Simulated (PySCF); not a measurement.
# Run report: SiCl4 (charge +1), geometry relaxation (part 1 of 2)

SiCl4, charge +1, multiplicity 2, computed with HF/6-31G*, UHF (PySCF 2.14.0).

The atoms were displaced at random from an optimised geometry. The geometry is that of the parent species in another charge or spin state.

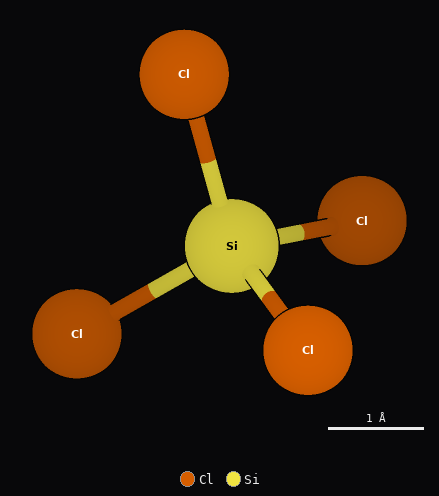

*The structure as given in the input (ball-and-stick view, seen at a tilt).*

Bond lengths as drawn: Cl–Si 1.98 to 2.06 Å.

The input (job.py):
```python
import numpy
from pyscf import gto, symm
from pyscf.hessian import thermo
from pyscf.geomopt.geometric_solver import kernel as optimise

molecule = gto.M(
    atom='''
Cl  -0.943532  -0.092833   1.789943
Si   0.022044  -0.005874  -0.022282
Cl   1.660509  -1.175243   0.068117
Cl  -1.191565  -0.641921  -1.482381
Cl   0.572608   1.864036  -0.395630
''',
    spin=1,
    basis='6-31g*',
    charge=1,
    verbose=3,
    max_memory=1860,
)

mf = molecule.UHF()
mf.conv_tol = 1e-10
mf = mf.newton()
converged, mol_eq = optimise(mf, maxsteps=80)
print('converged:', converged)
print(mol_eq.tostring())

mf.reset(mol_eq)
molecule = mol_eq
mf.kernel()
e_tot = mf.e_tot
print('E = %.10f Eh' % e_tot)
hess = mf.Hessian().kernel()
modes = thermo.harmonic_analysis(molecule, hess)
print('frequencies (1/cm)', numpy.round(modes['freq_wavenumber'], 1))
symm.geom.TOLERANCE = 1e-3  # for the symmetry number
th = thermo.thermo(mf, modes['freq_au'], 298.15, 101325)
thermo.dump_thermo(molecule, th)
```

Machine: 1 thread of Arm Neoverse N1, 54 GiB of memory available, shared host.

Launch command:
```bash
OMP_NUM_THREADS=1 python job.py
```

What the program printed:
```
#|     Arguments passed to driver run_optimizer():      |#
customengine              <pyscf.geomopt.geometric_solver.PySCFEngine object>
maxiter                   80
----------------------------------------------------------
Custom engine selected.
Bonds will be generated from interatomic distances less than 1.20 times sum of covalent radii
15 internal coordinates being used (instead of 15 Cartesians)
Internal coordinate system (atoms numbered from 1):
Distance 1-2
Distance 2-3
Distance 2-4
Distance 2-5
Angle 1-2-3
Angle 1-2-4
Angle 1-2-5
Angle 3-2-4
Angle 3-2-5
Angle 4-2-5
Translation-X 1-5
Translation-Y 1-5
Translation-Z 1-5
Rotation-A 1-5
Rotation-B 1-5
Rotation-C 1-5
<class 'geometric.internal.Distance'> : 4
<class 'geometric.internal.Angle'> : 6
<class 'geometric.internal.TranslationX'> : 1
<class 'geometric.internal.TranslationY'> : 1
<class 'geometric.internal.TranslationZ'> : 1
<class 'geometric.internal.RotationA'> : 1
<class 'geometric.internal.RotationB'> : 1
<class 'geometric.internal.RotationC'> : 1
> ===== Optimization Info: ====
> Job type: Energy minimization
> Maximum number of optimization cycles: 80
> Initial / maximum trust radius (Angstrom): 0.100 / 0.300
> Convergence Criteria:
> Will converge when all 5 criteria are reached:
>  |Delta-E| < 1.00e-06
>  RMS-Grad  < 3.00e-04
>  Max-Grad  < 4.50e-04
>  RMS-Disp  < 1.20e-03
>  Max-Disp  < 1.80e-03
> === End Optimization Info ===

Geometry optimization cycle 1
Cartesian coordinates (Angstrom)
 Atom        New coordinates             dX        dY        dZ
  Cl  -0.943532  -0.092833   1.789943    0.000000  0.000000  0.000000
  Si   0.022044  -0.005874  -0.022282   -0.000000  0.000000  0.000000
  Cl   1.660509  -1.175243   0.068117    0.000000  0.000000 -0.000000
  Cl  -1.191565  -0.641921  -1.482381    0.000000  0.000000  0.000000
  Cl   0.572608   1.864036  -0.395630    0.000000  0.000000  0.000000

WARN: Mole.unit (angstrom) is changed to Bohr

WARN: HOMO -0.428606973110065 >= LUMO -0.428606973110065

converged SCF energy = -2126.6035581288  <S^2> = 0.7594959  2S+1 = 2.0094735
--------------- SecondOrderUHF_Scanner gradients ---------------
         x                y                z
0 Cl    -0.0219157440     0.0091613611     0.0178652429
1 Si     0.0969907246    -0.0552842105    -0.0087513521
2 Cl    -0.0540693792     0.0398108706    -0.0078702145
3 Cl    -0.0087031388     0.0069119450    -0.0019989065
4 Cl    -0.0123024625    -0.0005999661     0.0007552302
----------------------------------------------
cycle 1: E = -2126.60355813  dE = -2126.6  norm(grad) = 0.13518
Step    0 : Gradient = 6.045e-02/1.120e-01 (rms/max) Energy = -2126.6035581288
Hessian Eigenvalues: 5.00000e-02 5.00000e-02 5.00000e-02 ... 3.29287e-01 3.43257e-01 3.64032e-01

Geometry optimization cycle 2
Cartesian coordinates (Angstrom)
 Atom        New coordinates             dX        dY        dZ
  Cl  -0.866818  -0.164889   1.795179    0.076714 -0.072056  0.005236
  Si  -0.088215   0.079196  -0.039955   -0.110259  0.085070 -0.017673
  Cl   1.624379  -1.165727   0.120490   -0.036130  0.009516  0.052373
  Cl  -1.191606  -0.694752  -1.511302   -0.000041 -0.052831 -0.028921
  Cl   0.642324   1.894336  -0.406644    0.069716  0.030300 -0.011014
converged SCF energy = -2126.62463222097  <S^2> = 0.75778118  2S+1 = 2.0077661
--------------- SecondOrderUHF_Scanner gradients ---------------
         x                y                z
0 Cl    -0.0064698181     0.0013815541     0.0071454681
1 Si     0.0402869384    -0.0256339178     0.0001009502
2 Cl    -0.0283931338     0.0217696119    -0.0041568236
3 Cl    -0.0051397586    -0.0012911692    -0.0033685662
4 Cl    -0.0002842279     0.0037739210     0.0002789714
----------------------------------------------
cycle 2: E = -2126.62463222  dE = -0.0210741  norm(grad) = 0.0610423
Step    1 : Displace = 9.432e-02/1.404e-01 (rms/max) Trust = 1.000e-01 (=) Grad = 2.730e-02/4.775e-02 (rms/max) E (change) = -2126.6246322210 (-2.107e-02) Quality = 1.383
Hessian Eigenvalues: 5.00000e-02 5.00000e-02 5.00000e-02 ... 3.03770e-01 3.44358e-01 3.67493e-01

Geometry optimization cycle 3
Cartesian coordinates (Angstrom)
 Atom        New coordinates             dX        dY        dZ
  Cl  -0.820266  -0.196359   1.791803    0.046552 -0.031471 -0.003375
  Si  -0.154193   0.128039  -0.043174   -0.065978  0.048842 -0.003219
  Cl   1.626743  -1.190014   0.154699    0.002364 -0.024287  0.034209
  Cl  -1.179916  -0.695543  -1.523427    0.011690 -0.000792 -0.012124
  Cl   0.647697   1.902044  -0.422134    0.005373  0.007707 -0.015490
converged SCF energy = -2126.63030287721  <S^2> = 0.75730357  2S+1 = 2.0072903
--------------- SecondOrderUHF_Scanner gradients ---------------
         x                y                z
0 Cl     0.0030725856    -0.0008755430    -0.0039547248
1 Si     0.0095604207    -0.0100085369     0.0050781716
2 Cl    -0.0148151179     0.0107692911    -0.0005614524
3 Cl     0.0002793869    -0.0009964004    -0.0002126016
4 Cl     0.0019027247     0.0011111893    -0.0003493928
----------------------------------------------
cycle 3: E = -2126.63030288  dE = -0.00567066  norm(grad) = 0.0241885
Step    2 : Displace = 4.959e-02/8.214e-02 (rms/max) Trust = 1.414e-01 (+) Grad = 1.082e-02/1.832e-02 (rms/max) E (change) = -2126.6303028772 (-5.671e-03) Quality = 1.216
Hessian Eigenvalues: 5.00000e-02 5.00000e-02 5.00000e-02 ... 3.35203e-01 3.46780e-01 3.67709e-01

Geometry optimization cycle 4
Cartesian coordinates (Angstrom)
 Atom        New coordinates             dX        dY        dZ
  Cl  -0.833403  -0.183753   1.794113   -0.013137  0.012606  0.002310
  Si  -0.164445   0.134826  -0.041778   -0.010251  0.006788  0.001397
  Cl   1.672522  -1.226529   0.152350    0.045780 -0.036514 -0.002349
  Cl  -1.183638  -0.682871  -1.523175   -0.003723  0.012673  0.000252
  Cl   0.629028   1.906491  -0.423744   -0.018669  0.004447 -0.001610
converged SCF energy = -2126.63207254459  <S^2> = 0.75706314  2S+1 = 2.0070507
--------------- SecondOrderUHF_Scanner gradients ---------------
         x                y                z
0 Cl     0.0015120854    -0.0004772805    -0.0019052965
1 Si     0.0051239588    -0.0055118055     0.0012446729
2 Cl    -0.0067817117     0.0045690899     0.0004862298
3 Cl     0.0002873824     0.0008686962     0.0006722104
4 Cl    -0.0001417149     0.0005512999    -0.0004978166
----------------------------------------------
cycle 4: E = -2126.63207254  dE = -0.00176967  norm(grad) = 0.0115453
Step    3 : Displace = 2.988e-02/5.851e-02 (rms/max) Trust = 2.000e-01 (+) Grad = 5.163e-03/8.192e-03 (rms/max) E (change) = -2126.6320725446 (-1.770e-03) Quality = 1.405
Hessian Eigenvalues: 5.00000e-02 5.00000e-02 5.00000e-02 ... 3.26397e-01 3.47061e-01 3.68638e-01

Geometry optimization cycle 5
Cartesian coordinates (Angstrom)
 Atom        New coordinates             dX        dY        dZ
  Cl  -0.851642  -0.169142   1.801565   -0.018239  0.014611  0.007452
  Si  -0.184500   0.146999  -0.037127   -0.020055  0.012172  0.004651
  Cl   1.709007  -1.248326   0.134396    0.036485 -0.021797 -0.017954
  Cl  -1.180787  -0.687247  -1.523105    0.002851 -0.004377  0.000070
  Cl   0.627986   1.905881  -0.417962   -0.001042 -0.000610  0.005782
converged SCF energy = -2126.63278023745  <S^2> = 0.75690265  2S+1 = 2.0068908
--------------- SecondOrderUHF_Scanner gradients ---------------
         x                y                z
0 Cl     0.0002022661    -0.0003825509     0.0007311269
1 Si     0.0022587010    -0.0014595129    -0.0011148210
2 Cl    -0.0022977156     0.0014443776     0.0003483989
3 Cl     0.0003423420     0.0007440181     0.0002983798
4 Cl    -0.0005055934    -0.0003463319    -0.0002630845
----------------------------------------------
cycle 5: E = -2126.63278024  dE = -0.000707693  norm(grad) = 0.00422945
Step    4 : Displace = 2.593e-02/4.574e-02 (rms/max) Trust = 2.828e-01 (+) Grad = 1.891e-03/2.911e-03 (rms/max) E (change) = -2126.6327802375 (-7.077e-04) Quality = 1.302
Hessian Eigenvalues: 4.32485e-02 5.00000e-02 5.00000e-02 ... 3.29652e-01 3.47064e-01 3.70967e-01

Geometry optimization cycle 6
Cartesian coordinates (Angstrom)
 Atom        New coordinates             dX        dY        dZ
  Cl  -0.863534  -0.159921   1.801652   -0.011892  0.009220  0.000087
  Si  -0.195783   0.154121  -0.034032   -0.011283  0.007122  0.003095
  Cl   1.729290  -1.258680   0.121717    0.020283 -0.010354 -0.012679
  Cl  -1.180589  -0.693696  -1.520077    0.000198 -0.006448  0.003028
  Cl   0.630680   1.906341  -0.411493    0.002694  0.000460  0.006469
converged SCF energy = -2126.6329200024  <S^2> = 0.75683696  2S+1 = 2.0068253
--------------- SecondOrderUHF_Scanner gradients ---------------
         x                y                z
0 Cl     0.0000390134    -0.0000550273     0.0002896955
1 Si     0.0007692369    -0.0002981953    -0.0004241406
2 Cl    -0.0006052464     0.0003376738     0.0001104378
3 Cl     0.0000795379     0.0002314199     0.0000406266
4 Cl    -0.0002825417    -0.0002158711    -0.0000166193
----------------------------------------------
cycle 6: E = -2126.63292  dE = -0.000139765  norm(grad) = 0.00127663
Step    5 : Displace = 1.544e-02/2.576e-02 (rms/max) Trust = 3.000e-01 (+) Grad = 5.709e-04/9.277e-04 (rms/max) E (change) = -2126.6329200024 (-1.398e-04) Quality = 1.250
Hessian Eigenvalues: 3.22515e-02 5.00000e-02 5.00000e-02 ... 3.30177e-01 3.46426e-01 3.69286e-01

Geometry optimization cycle 7
Cartesian coordinates (Angstrom)
 Atom        New coordinates             dX        dY        dZ
  Cl  -0.868318  -0.157115   1.801584   -0.004784  0.002807 -0.000069
  Si  -0.200566   0.157172  -0.032710   -0.004783  0.003051  0.001322
  Cl   1.736696  -1.261723   0.116729    0.007406 -0.003043 -0.004988
  Cl  -1.180567  -0.696518  -1.518516    0.000022 -0.002822  0.001561
  Cl   0.632819   1.906349  -0.409319    0.002139  0.000008  0.002174
converged SCF energy = -2126.63293364776  <S^2> = 0.75681444  2S+1 = 2.0068029
--------------- SecondOrderUHF_Scanner gradients ---------------
         x                y                z
0 Cl     0.0000147102     0.0000156532     0.0000411853
1 Si     0.0001323938    -0.0000121318    -0.0000429395
2 Cl    -0.0001120669     0.0000379228    -0.0000058951
3 Cl     0.0000250729     0.0000003870    -0.0000156170
4 Cl    -0.0000601100    -0.0000418312     0.0000232663
----------------------------------------------
cycle 7: E = -2126.63293365  dE = -1.36454e-05  norm(grad) = 0.000206121
Step    6 : Displace = 5.887e-03/9.309e-03 (rms/max) Trust = 3.000e-01 (=) Grad = 9.218e-05/1.397e-04 (rms/max) E (change) = -2126.6329336478 (-1.365e-05) Quality = 1.128
Hessian Eigenvalues: 2.79734e-02 5.00000e-02 5.00000e-02 ... 3.30316e-01 3.46844e-01 3.67879e-01

Geometry optimization cycle 8
Cartesian coordinates (Angstrom)
 Atom        New coordinates             dX        dY        dZ
  Cl  -0.869177  -0.156939   1.801486   -0.000859  0.000176 -0.000098
  Si  -0.201359   0.157606  -0.032525   -0.000793  0.000434  0.000185
  Cl   1.738188  -1.261990   0.116204    0.001492 -0.000267 -0.000524
  Cl  -1.180929  -0.696706  -1.518194   -0.000361 -0.000188  0.000322
  Cl   0.633340   1.906195  -0.409205    0.000521 -0.000154  0.000114
converged SCF energy = -2126.63293402165  <S^2> = 0.75681128  2S+1 = 2.0067997
--------------- SecondOrderUHF_Scanner gradients ---------------
         x                y                z
0 Cl     0.0000046174     0.0000186067    -0.0000012227
1 Si     0.0000257989     0.0000097709     0.0000172410
2 Cl    -0.0000255453    -0.0000098456    -0.0000177946
3 Cl     0.0000142139    -0.0000199689    -0.0000126783
4 Cl    -0.0000190849     0.0000014369     0.0000144547
----------------------------------------------
cycle 8: E = -2126.63293402  dE = -3.73885e-07  norm(grad) = 6.18889e-05
```

The PySCF run behind this (5 atoms in its input) needed 8.5 min of wall time on one thread of Arm Neoverse N1. The machine was shared, so the time is rough.
